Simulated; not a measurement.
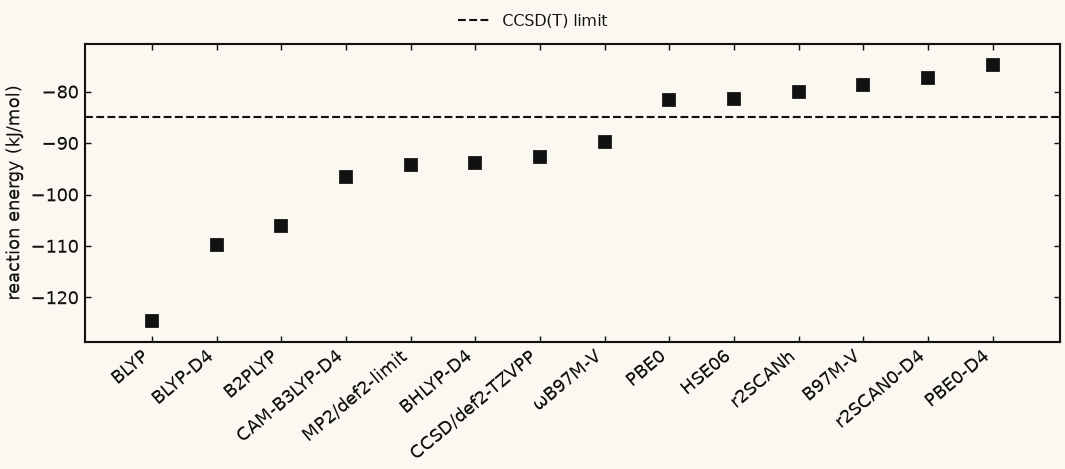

Electronic reaction energy of SnSiH₃F₃ ([F][Sn]([F])([F])[SiH3]) → SnF₂ ([F][Sn][F]) [singlet] + SiH₃F (F[SiH3]) (SMILES in brackets) at several levels (functionals in def2-TZVPP unless a basis is named), isolated molecules at PBE0-D4 triple-zeta geometries, minima by their frequencies, no zero-point or thermal terms. The line is frozen-core CCSD(T) at the basis limit (MP2 extrapolated from triple and quadruple zeta, plus CCSD(T) less MP2 in a smaller set). B2PLYP holds a correlation term that converges slowly with the basis, so part of the distance to the limit is basis error. No dispersion term is added to BLYP, B2PLYP, PBE0, HSE06 and r2SCANh. The distance of CCSD/def2-TZVPP to the limit includes basis error. Core potentials past Kr.

What do zero-point energy and temperature add?

Zero-point change −0.6 kJ/mol; at 298.15 K and 1 bar the CCSD(T) limit plus thermal terms gives an enthalpy of reaction of −86.9 and a free energy of −127.8 kJ/mol (harmonic PBE0-D4 modes, ideal gas).

Which level comes closest to the line (CCSD(T) limit), and which misses most?

Closest PBE0 (−81.6 kJ/mol), against −84.9 kJ/mol; farthest BLYP (−124.6 kJ/mol).

Caveats: outer-core shells are correlated without core-valence functions, which makes the correlated values less sure; spin-orbit coupling is left out, and with Sn it can shift these values.
